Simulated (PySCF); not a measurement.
# SeO₂F₂: NMR shieldings, spin-spin couplings, relativistic core levels

What do calculations give for the NMR shieldings, spin-spin couplings, relativistic core levels of SeO₂F₂ (`O=[Se](=O)(F)F`)?

Programs: PySCF 2.14.0, with routines of our own; each step states its level. All values are computed. Atoms count from 0.

## (1) The starting structure

5 atoms, charge 0, multiplicity 1; geometry from: GFN2-xTB.

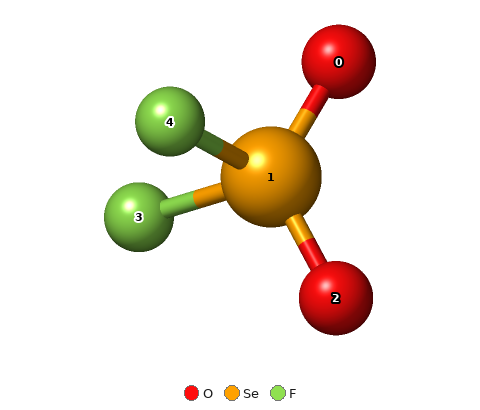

The starting geometry (oxygen red, selenium orange, fluorine green).

## (2) Optimising the geometry at PBE0-D3(BJ)/def2-SVP

Job settings and geometry (Å):

```
{"job": {"xc": "PBE0", "basis": "def2-SVP", "d3": "d3bj", "grid": 1, "maxiter": 30, "shake": 0.01, "kind": "geom"}, "charge": 0, "multiplicity": 1}
O     -0.244670    -1.227540    -1.061660
Se    -0.081910    -0.194890     0.048280
O     -0.419020    -0.426710     1.506980
F     -0.772940     1.342940    -0.451520
F      1.552120     0.472220    -0.079960
```

Run with:

```console
$ OMP_NUM_THREADS=1 python heavy_run.py task.json out
```

One launch serves the whole session: the jobs run in the order shown.

What it wrote:

```text
step   0  E = -2750.34790152  max force = 0.082819
step   1  E = -2750.34874703  max force = 0.062706
step   2  E = -2750.35683934  max force = 0.029747
step   3  E = -2750.35832344  max force = 0.001997
step   4  E = -2750.35836649  max force = 0.000358
step   5  E = -2750.35836716  max force = 0.000229
optimisation converged
```

Wall time 14 s (1 thread of Arm Neoverse V2, shared host); peak memory 0.37 GiB.

The steps of the relaxation:

```csv
step,energy from step 0 (eV),largest force component (eV/Å)
0,0.0000,4.2587
1,-0.0230,3.2245
2,-0.2432,1.5297
3,-0.2836,0.1027
4,-0.2848,0.0184
5,-0.2848,0.0118
```

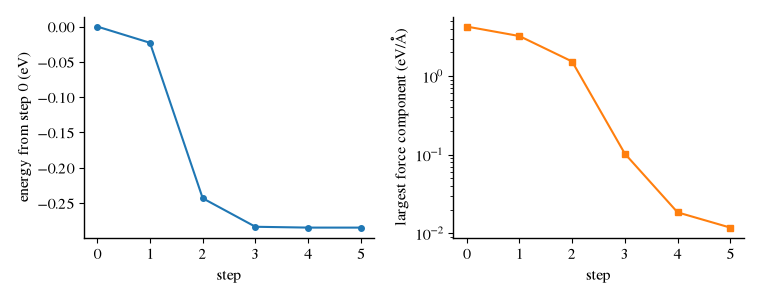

Energy and largest force along the relaxation.

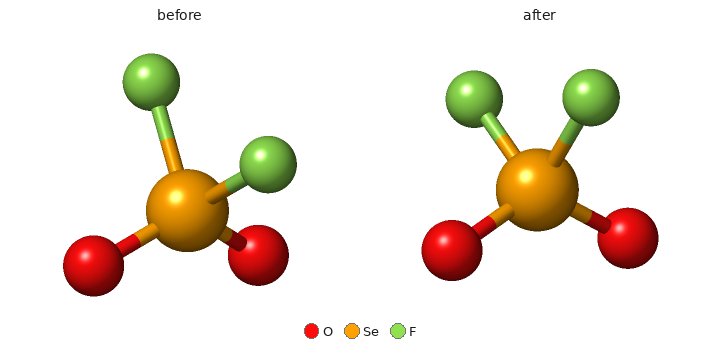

Before and after, at one scale.

Close pairs (by a distance rule), those that changed most:

```csv
bond,before (Å),after (Å),change (Å)
Se1–O2,1.515,1.575,+0.060
Se1–F4,1.770,1.713,-0.057
O0–Se1,1.525,1.575,+0.051
Se1–F3,1.758,1.713,-0.045
```

The end geometry stands in the next job.

```csv
at the end point,value
point group (found at 0.08 Å tolerance),C2v
"rotational constants (GHz, main isotopes)","4.117, 4.082, 3.932"
dipole moment (D),0.43
```

## (3) NMR shieldings: PBE0/pcJ-1 Se:dyall-v2z, spin–orbit

Job settings and geometry (Å):

```
{"job": {"kind": "hnmr", "xc": "PBE0", "basis": {"default": "pcJ-1", "Se": "dyall-v2z"}, "rel": "so"}, "charge": 0, "multiplicity": 1}
O      0.188900    -1.264540    -1.089265
Se     0.018413    -0.188066     0.048414
O     -0.066213    -0.445023     1.600398
F     -1.292538     0.826999    -0.382434
F      1.185581     1.037200    -0.215020
```

Method: PBE0/pcJ-1 Se:dyall-v2z GIAO NMR shielding, X2C with spin-orbit coupling, screened-nuclear two-electron part, Gaussian nuclei, gas phase.

What it wrote:

```text
spin-free SCF
coarse grid: 28296 points
cycle   1  E = -2779.2654670369  dE =  1.196e+00  |g| = 1.312e+00  |ddm| = 2.677e+00
cycle   2  E = -2778.3874530248  dE =  8.780e-01  |g| = 2.673e+00  |ddm| = 2.585e+00
cycle   3  E = -2779.5389776921  dE = -1.152e+00  |g| = 4.158e-01  |ddm| = 1.780e+00
cycle   4  E = -2779.5625812689  dE = -2.360e-02  |g| = 1.631e-01  |ddm| = 2.982e-01
cycle   5  E = -2779.5664993077  dE = -3.918e-03  |g| = 3.160e-02  |ddm| = 8.381e-02
cycle   6  E = -2779.5665605628  dE = -6.126e-05  |g| = 5.812e-03  |ddm| = 1.229e-02
cycle   7  E = -2779.5665667024  dE = -6.140e-06  |g| = 6.755e-04  |ddm| = 4.120e-03
final grid: 58704 points
cycle   8  E = -2779.5666814137  dE = -8.086e-09  |g| = 1.214e-03  |ddm| = 1.023e-03
cycle   9  E = -2779.5666806696  dE =  7.441e-07  |g| = 2.340e-03  |ddm| = 1.945e-03
cycle  10  E = -2779.5666816106  dE = -9.410e-07  |g| = 1.953e-04  |ddm| = 1.447e-03
cycle  11  E = -2779.5666816153  dE = -4.703e-09  |g| = 9.411e-05  |ddm| = 1.496e-04
converged SCF energy = -2779.5666816153
two-component SCF
cycle   1  E = -2779.5113972466  dE = -2.780e+03  |FDS-SDF| = 1.944e+01
cycle   2  E = -2779.6307755173  dE = -1.194e-01  |FDS-SDF| = 8.778e-02
cycle   3  E = -2779.6308681924  dE = -9.268e-05  |FDS-SDF| = 3.538e-03
cycle   4  E = -2779.6308720411  dE = -3.849e-06  |FDS-SDF| = 2.015e-03
cycle   5  E = -2779.6308725819  dE = -5.407e-07  |FDS-SDF| = 1.005e-03
cycle   6  E = -2779.6308728811  dE = -2.993e-07  |FDS-SDF| = 5.285e-04
cycle   7  E = -2779.6308729577  dE = -7.660e-08  |FDS-SDF| = 1.730e-04
cycle   8  E = -2779.6308729783  dE = -2.056e-08  |FDS-SDF| = 1.103e-04
cycle   9  E = -2779.6308729828  dE = -4.536e-09  |FDS-SDF| = 3.623e-05
converged, E = -2779.6308729828

Field gradients (au) and densities at the nuclei (bohr^-3)
atom        Vxx        Vyy        Vzz        centre      nuclear mean
  0 O     -0.8556    -1.2010     2.0566        311.935        311.925
  1 Se     1.0442     1.8061    -2.8503      36600.125      36551.881
  2 O     -0.8550    -1.2012     2.0561        311.935        311.924
  3 F     -1.2670    -1.4012     2.6682        449.926        449.907
  4 F     -1.2663    -1.4008     2.6671        449.926        449.906
without picture change
  1 Se                          -2.9580                     58346.543

Core orbital energies (eV)
atom   shell        mean    spread
  1 Se 1s       -12558.140   0.000
  1 Se 2s        -1634.098   0.000
  1 Se 3s         -228.880   0.000
  1 Se 4s          -31.019   0.000
  1 Se 2p1/2     -1464.876   0.000
  1 Se 2p3/2     -1423.251   0.056
  1 Se 3p1/2      -170.613   0.000
  1 Se 3p3/2      -164.657   0.108
  1 Se 3d3/2       -64.253   0.083
  1 Se 3d5/2       -63.364   0.106

Shielding tensors (ppm)
atom      isotropic    diamagn.    paramagn.     s11        s22        s33       span
  0 O       -50.44      394.63     -445.07    -183.62    -122.74     155.03     338.64
  1 Se      998.54     2866.71    -1868.17     571.94     577.91    1845.76    1273.82
  2 O       -50.34      394.65     -444.99    -183.43    -122.53     154.93     338.36
  3 F        77.54      470.69     -393.15     -83.96     -57.40     373.98     457.94
  4 F        77.90      470.68     -392.78     -83.40     -56.76     373.86     457.26
```

Run time: 58 s. Hardware: 1 thread of Arm Neoverse V2, shared host; peak memory 1 GiB.

From this job:

```csv
quantity,value
energy from spin-orbit coupling,-0.0642 Eh
```

The fields below are evaluated on a grid from the run's orbitals.

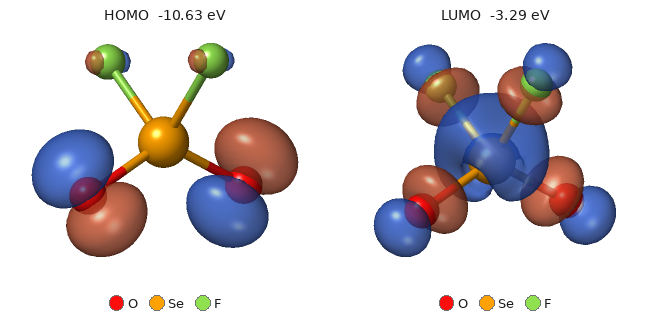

PBE0/dyall-v2z+pcJ-1 orbitals near the gap, drawn at the value that encloses 70 % of each; the two colours are the two signs.

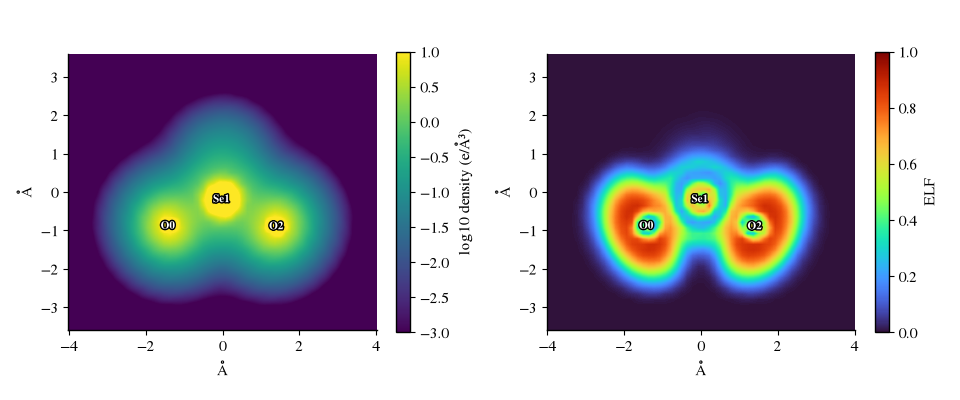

Density (left) and ELF (right) in a plane through or near 3 of the atoms.

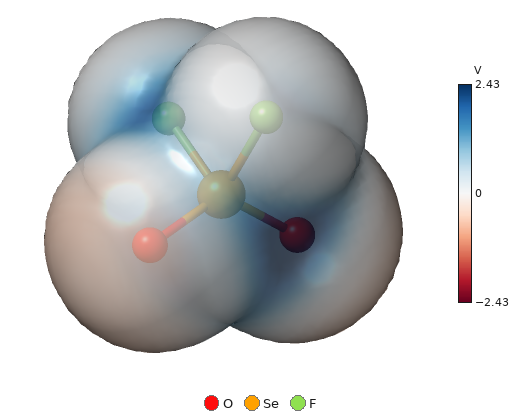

Electrostatic potential on the surface of density 0.002 e/bohr³; red is low, blue high. It runs from -0.54 V near O0 to 2.43 V near Se1.

## (4) Spin-spin couplings: PBE0/pcJ-1 Se:dyall-v2z, spin–orbit

Job settings and geometry (Å):

```
{"job": {"kind": "hj", "xc": "PBE0", "basis": {"default": "pcJ-1", "Se": "dyall-v2z"}, "rel": "so", "atoms": [1]}, "charge": 0, "multiplicity": 1}
O      0.188900    -1.264540    -1.089265
Se     0.018413    -0.188066     0.048414
O     -0.066213    -0.445023     1.600398
F     -1.292538     0.826999    -0.382434
F      1.185581     1.037200    -0.215020
```

With the program's defaults for keys left out, this is: PBE0/pcJ-1 Se:dyall-v2z indirect spin-spin coupling, X2C with spin-orbit coupling, screened-nuclear two-electron part, Gaussian nuclei, gas phase.

What it wrote:

```text
spin-free SCF
coarse grid: 28296 points
cycle   1  E = -2779.2654670369  dE =  1.196e+00  |g| = 1.312e+00  |ddm| = 2.677e+00
cycle   2  E = -2778.3874530248  dE =  8.780e-01  |g| = 2.673e+00  |ddm| = 2.585e+00
cycle   3  E = -2779.5389776921  dE = -1.152e+00  |g| = 4.158e-01  |ddm| = 1.780e+00
cycle   4  E = -2779.5625812689  dE = -2.360e-02  |g| = 1.631e-01  |ddm| = 2.982e-01
cycle   5  E = -2779.5664993077  dE = -3.918e-03  |g| = 3.160e-02  |ddm| = 8.381e-02
cycle   6  E = -2779.5665605628  dE = -6.126e-05  |g| = 5.812e-03  |ddm| = 1.229e-02
cycle   7  E = -2779.5665667024  dE = -6.140e-06  |g| = 6.755e-04  |ddm| = 4.120e-03
final grid: 58704 points
cycle   8  E = -2779.5666814137  dE = -8.086e-09  |g| = 1.214e-03  |ddm| = 1.023e-03
cycle   9  E = -2779.5666806696  dE =  7.441e-07  |g| = 2.340e-03  |ddm| = 1.945e-03
cycle  10  E = -2779.5666816106  dE = -9.410e-07  |g| = 1.953e-04  |ddm| = 1.447e-03
cycle  11  E = -2779.5666816153  dE = -4.703e-09  |g| = 9.411e-05  |ddm| = 1.496e-04
converged SCF energy = -2779.5666816153
two-component SCF
cycle   1  E = -2779.5113972466  dE = -2.780e+03  |FDS-SDF| = 1.944e+01
cycle   2  E = -2779.6307755173  dE = -1.194e-01  |FDS-SDF| = 8.778e-02
cycle   3  E = -2779.6308681924  dE = -9.268e-05  |FDS-SDF| = 3.538e-03
cycle   4  E = -2779.6308720411  dE = -3.849e-06  |FDS-SDF| = 2.015e-03
cycle   5  E = -2779.6308725819  dE = -5.407e-07  |FDS-SDF| = 1.005e-03
cycle   6  E = -2779.6308728811  dE = -2.993e-07  |FDS-SDF| = 5.285e-04
cycle   7  E = -2779.6308729577  dE = -7.660e-08  |FDS-SDF| = 1.730e-04
cycle   8  E = -2779.6308729783  dE = -2.056e-08  |FDS-SDF| = 1.103e-04
cycle   9  E = -2779.6308729828  dE = -4.536e-09  |FDS-SDF| = 3.623e-05
converged, E = -2779.6308729828

Indirect spin-spin couplings
  i        j     bonds      J/Hz   K/1e19 T2/J   anisotropy/Hz
  1  77Se   0  17O    1      508.89    -1630.61      -522.3
  1  77Se   2  17O    1      508.78    -1630.27      -522.3
  1  77Se   3  19F    1    -1590.47     -734.26       268.7
  1  77Se   4  19F    1    -1592.56     -735.23       269.4
```

Run time: 47 s. Hardware: 1 thread of Arm Neoverse V2, shared host; peak memory 0.75 GiB.

Key values:

```csv
quantity,value
energy from spin-orbit coupling,-0.0642 Eh
```

## (5) Relativistic core levels: PBE0/pcJ-1 Se:dyall-v2z, spin–orbit

Job settings and geometry (Å):

```
{"job": {"kind": "hxps", "xc": "PBE0", "basis": {"default": "pcJ-1", "Se": "dyall-v2z"}, "rel": "so", "holes": [[1, "3d"]]}, "charge": 0, "multiplicity": 1}
O      0.188900    -1.264540    -1.089265
Se     0.018413    -0.188066     0.048414
O     -0.066213    -0.445023     1.600398
F     -1.292538     0.826999    -0.382434
F      1.185581     1.037200    -0.215020
```

Method: PBE0/pcJ-1 Se:dyall-v2z core ionisation, delta-SCF with one localised hole, X2C with spin-orbit coupling, screened-nuclear two-electron part, Gaussian nuclei, gas phase.

What it wrote:

```text
spin-free SCF
coarse grid: 28296 points
cycle   1  E = -2779.2654670369  dE =  1.196e+00  |g| = 1.312e+00  |ddm| = 2.677e+00
cycle   2  E = -2778.3874530248  dE =  8.780e-01  |g| = 2.673e+00  |ddm| = 2.585e+00
cycle   3  E = -2779.5389776921  dE = -1.152e+00  |g| = 4.158e-01  |ddm| = 1.780e+00
cycle   4  E = -2779.5625812689  dE = -2.360e-02  |g| = 1.631e-01  |ddm| = 2.982e-01
cycle   5  E = -2779.5664993077  dE = -3.918e-03  |g| = 3.160e-02  |ddm| = 8.381e-02
cycle   6  E = -2779.5665605628  dE = -6.126e-05  |g| = 5.812e-03  |ddm| = 1.229e-02
cycle   7  E = -2779.5665667024  dE = -6.140e-06  |g| = 6.755e-04  |ddm| = 4.120e-03
final grid: 58704 points
cycle   8  E = -2779.5666814137  dE = -8.086e-09  |g| = 1.214e-03  |ddm| = 1.023e-03
cycle   9  E = -2779.5666806696  dE =  7.441e-07  |g| = 2.340e-03  |ddm| = 1.945e-03
cycle  10  E = -2779.5666816106  dE = -9.410e-07  |g| = 1.953e-04  |ddm| = 1.447e-03
cycle  11  E = -2779.5666816153  dE = -4.703e-09  |g| = 9.411e-05  |ddm| = 1.496e-04
converged SCF energy = -2779.5666816153
two-component SCF
cycle   1  E = -2779.5113972466  dE = -2.780e+03  |FDS-SDF| = 1.944e+01
cycle   2  E = -2779.6307755173  dE = -1.194e-01  |FDS-SDF| = 8.778e-02
cycle   3  E = -2779.6308681924  dE = -9.268e-05  |FDS-SDF| = 3.538e-03
cycle   4  E = -2779.6308720411  dE = -3.849e-06  |FDS-SDF| = 2.015e-03
cycle   5  E = -2779.6308725819  dE = -5.407e-07  |FDS-SDF| = 1.005e-03
cycle   6  E = -2779.6308728811  dE = -2.993e-07  |FDS-SDF| = 5.285e-04
cycle   7  E = -2779.6308729577  dE = -7.660e-08  |FDS-SDF| = 1.730e-04
cycle   8  E = -2779.6308729783  dE = -2.056e-08  |FDS-SDF| = 1.103e-04
cycle   9  E = -2779.6308729828  dE = -4.536e-09  |FDS-SDF| = 3.623e-05
converged, E = -2779.6308729828

Field gradients (au) and densities at the nuclei (bohr^-3)
atom        Vxx        Vyy        Vzz        centre      nuclear mean
  0 O     -0.8556    -1.2010     2.0566        311.935        311.925
  1 Se     1.0442     1.8061    -2.8503      36600.125      36551.881
  2 O     -0.8550    -1.2012     2.0561        311.935        311.924
  3 F     -1.2670    -1.4012     2.6682        449.926        449.907
  4 F     -1.2663    -1.4008     2.6671        449.926        449.906
without picture change
  1 Se                          -2.9580                     58346.543

Core orbital energies (eV)
atom   shell        mean    spread
  1 Se 1s       -12558.140   0.000
  1 Se 2s        -1634.098   0.000
  1 Se 3s         -228.880   0.000
  1 Se 4s          -31.019   0.000
  1 Se 2p1/2     -1464.876   0.000
  1 Se 2p3/2     -1423.251   0.056
  1 Se 3p1/2      -170.613   0.000
  1 Se 3p3/2      -164.657   0.108
  1 Se 3d3/2       -64.253   0.083
  1 Se 3d5/2       -63.364   0.106

hole in 3d5/2 of atom 1
cycle   1  E = -2776.7635775588  dE = -2.777e+03  |FDS-SDF| = 2.094e+00
cycle   2  E = -2776.6305998179  dE =  1.330e-01  |FDS-SDF| = 2.492e+00
cycle   3  E = -2777.0674189864  dE = -4.368e-01  |FDS-SDF| = 3.838e-01
cycle   4  E = -2777.0843713260  dE = -1.695e-02  |FDS-SDF| = 1.879e-01
cycle   5  E = -2777.0895229896  dE = -5.152e-03  |FDS-SDF| = 7.274e-02
cycle   6  E = -2777.0902876384  dE = -7.646e-04  |FDS-SDF| = 5.791e-03
cycle   7  E = -2777.0902918209  dE = -4.182e-06  |FDS-SDF| = 5.206e-03
cycle   8  E = -2777.0902969000  dE = -5.079e-06  |FDS-SDF| = 1.244e-03
cycle   9  E = -2777.0902977088  dE = -8.089e-07  |FDS-SDF| = 3.784e-04
cycle  10  E = -2777.0902978434  dE = -1.345e-07  |FDS-SDF| = 1.735e-04
cycle  11  E = -2777.0902978971  dE = -5.378e-08  |FDS-SDF| = 7.883e-05
converged, E = -2777.0902978971

Core binding energies (eV)
atom   line    delta-SCF   -orbital   splitting
  1 Se 3d5/2      69.082      63.36     0.889
```

It took 38 s on 1 thread of Arm Neoverse V2, shared host; peak memory 0.87 GiB.

In short:

```csv
quantity,value
energy from spin-orbit coupling,-0.0642 Eh
```

## (6) NMR shieldings: PBE0/pcJ-1 Se:dyall-v2z, non-relativistic

Job settings and geometry (Å):

```
{"job": {"kind": "hnmr", "xc": "PBE0", "basis": {"default": "pcJ-1", "Se": "dyall-v2z"}, "rel": "nr"}, "charge": 0, "multiplicity": 1}
O      0.188900    -1.264540    -1.089265
Se     0.018413    -0.188066     0.048414
O     -0.066213    -0.445023     1.600398
F     -1.292538     0.826999    -0.382434
F      1.185581     1.037200    -0.215020
```

Method: PBE0/pcJ-1 Se:dyall-v2z GIAO NMR shielding, non-relativistic, Gaussian nuclei, gas phase.

What it wrote:

```text
non-relativistic SCF
coarse grid: 28296 points
cycle   1  E = -2750.5660292902  dE = -1.685e+01  |g| = 2.551e+00  |ddm| = 2.713e+00
cycle   2  E = -2749.4747492862  dE =  1.091e+00  |g| = 3.245e+00  |ddm| = 2.810e+00
cycle   3  E = -2750.7591259342  dE = -1.284e+00  |g| = 1.032e+00  |ddm| = 2.456e+00
cycle   4  E = -2750.9015243646  dE = -1.424e-01  |g| = 5.140e-01  |ddm| = 7.948e-01
cycle   5  E = -2750.9393492645  dE = -3.782e-02  |g| = 7.064e-02  |ddm| = 2.807e-01
cycle   6  E = -2750.9400490560  dE = -6.998e-04  |g| = 1.546e-02  |ddm| = 4.316e-02
cycle   7  E = -2750.9400747064  dE = -2.565e-05  |g| = 4.281e-03  |ddm| = 7.463e-03
cycle   8  E = -2750.9400777404  dE = -3.034e-06  |g| = 8.463e-04  |ddm| = 3.240e-03
final grid: 58704 points
cycle   9  E = -2750.9400592560  dE =  1.036e-07  |g| = 1.358e-03  |ddm| = 1.592e-03
cycle  10  E = -2750.9400582517  dE =  1.004e-06  |g| = 2.814e-03  |ddm| = 2.498e-03
cycle  11  E = -2750.9400595451  dE = -1.293e-06  |g| = 3.863e-04  |ddm| = 1.683e-03
cycle  12  E = -2750.9400595703  dE = -2.519e-08  |g| = 7.274e-05  |ddm| = 2.500e-04
cycle  13  E = -2750.9400595710  dE = -7.290e-10  |g| = 1.998e-05  |ddm| = 4.460e-05
converged SCF energy = -2750.9400595710
check of the scalar solution
cycle   1  E = -2750.9400595710  dE = -2.751e+03  |FDS-SDF| = 1.998e-05
cycle   2  E = -2750.9400595708  dE =  2.065e-10  |FDS-SDF| = 3.564e-05
converged, E = -2750.9400595708

Field gradients (au) and densities at the nuclei (bohr^-3)
atom        Vxx        Vyy        Vzz        centre      nuclear mean
  0 O     -0.7980    -1.1435     1.9415        309.322        309.309
  1 Se     0.9942     1.7387    -2.7329      26783.901      26763.528
  2 O     -0.7974    -1.1437     1.9411        309.321        309.308
  3 F     -1.2480    -1.3832     2.6312        445.160        445.134
  4 F     -1.2473    -1.3828     2.6300        445.160        445.133

Core orbital energies (eV)
atom   shell        mean    spread
  1 Se 1s       -12366.848   0.000
  1 Se 2s        -1589.927   0.000
  1 Se 3s         -221.582   0.000
  1 Se 4s          -30.900   0.000
  1 Se 2p        -1426.900   0.095
  1 Se 3p         -165.058   0.187
  1 Se 3d          -65.084   0.164

Shielding tensors (ppm)
atom      isotropic    diamagn.    paramagn.     s11        s22        s33       span
  0 O       -24.99      396.75     -421.73    -149.81     -76.76     151.61     301.42
  1 Se      775.26     2992.25    -2216.98     351.66     364.50    1609.64    1257.98
  2 O       -24.89      396.77     -421.66    -149.63     -76.55     151.51     301.14
  3 F        88.72      473.59     -384.87     -64.56     -35.08     365.80     430.36
  4 F        89.06      473.58     -384.52     -64.03     -34.46     365.67     429.70
```

It took 16 s on 1 thread of Arm Neoverse V2, shared host; peak memory 0.91 GiB.

## (7) Spin-spin couplings: PBE0/pcJ-1 Se:dyall-v2z, non-relativistic

Job settings and geometry (Å):

```
{"job": {"kind": "hj", "xc": "PBE0", "basis": {"default": "pcJ-1", "Se": "dyall-v2z"}, "rel": "nr", "atoms": [1]}, "charge": 0, "multiplicity": 1}
O      0.188900    -1.264540    -1.089265
Se     0.018413    -0.188066     0.048414
O     -0.066213    -0.445023     1.600398
F     -1.292538     0.826999    -0.382434
F      1.185581     1.037200    -0.215020
```

Method: PBE0/pcJ-1 Se:dyall-v2z indirect spin-spin coupling, non-relativistic, Gaussian nuclei, gas phase.

What it wrote:

```text
non-relativistic SCF
coarse grid: 28296 points
cycle   1  E = -2750.5660292902  dE = -1.685e+01  |g| = 2.551e+00  |ddm| = 2.713e+00
cycle   2  E = -2749.4747492862  dE =  1.091e+00  |g| = 3.245e+00  |ddm| = 2.810e+00
cycle   3  E = -2750.7591259342  dE = -1.284e+00  |g| = 1.032e+00  |ddm| = 2.456e+00
cycle   4  E = -2750.9015243646  dE = -1.424e-01  |g| = 5.140e-01  |ddm| = 7.948e-01
cycle   5  E = -2750.9393492645  dE = -3.782e-02  |g| = 7.064e-02  |ddm| = 2.807e-01
cycle   6  E = -2750.9400490560  dE = -6.998e-04  |g| = 1.546e-02  |ddm| = 4.316e-02
cycle   7  E = -2750.9400747064  dE = -2.565e-05  |g| = 4.281e-03  |ddm| = 7.463e-03
cycle   8  E = -2750.9400777404  dE = -3.034e-06  |g| = 8.463e-04  |ddm| = 3.240e-03
final grid: 58704 points
cycle   9  E = -2750.9400592560  dE =  1.036e-07  |g| = 1.358e-03  |ddm| = 1.592e-03
cycle  10  E = -2750.9400582517  dE =  1.004e-06  |g| = 2.814e-03  |ddm| = 2.498e-03
cycle  11  E = -2750.9400595451  dE = -1.293e-06  |g| = 3.863e-04  |ddm| = 1.683e-03
cycle  12  E = -2750.9400595703  dE = -2.519e-08  |g| = 7.274e-05  |ddm| = 2.500e-04
cycle  13  E = -2750.9400595710  dE = -7.290e-10  |g| = 1.998e-05  |ddm| = 4.460e-05
converged SCF energy = -2750.9400595710
two-component SCF
cycle   1  E = -2750.9400595710  dE = -2.751e+03  |FDS-SDF| = 1.998e-05
cycle   2  E = -2750.9400595708  dE =  1.660e-10  |FDS-SDF| = 3.564e-05
converged, E = -2750.9400595708

Indirect spin-spin couplings
  i        j     bonds      J/Hz   K/1e19 T2/J   anisotropy/Hz
  1  77Se   0  17O    1      466.00    -1493.19      -498.7
  1  77Se   2  17O    1      465.88    -1492.82      -498.7
  1  77Se   3  19F    1    -1550.39     -715.75       422.0
  1  77Se   4  19F    1    -1552.14     -716.56       423.0
```

Run time: 34 s. Hardware: 1 thread of Arm Neoverse V2, shared host; peak memory 0.7 GiB.

[end of part 1 of 2]
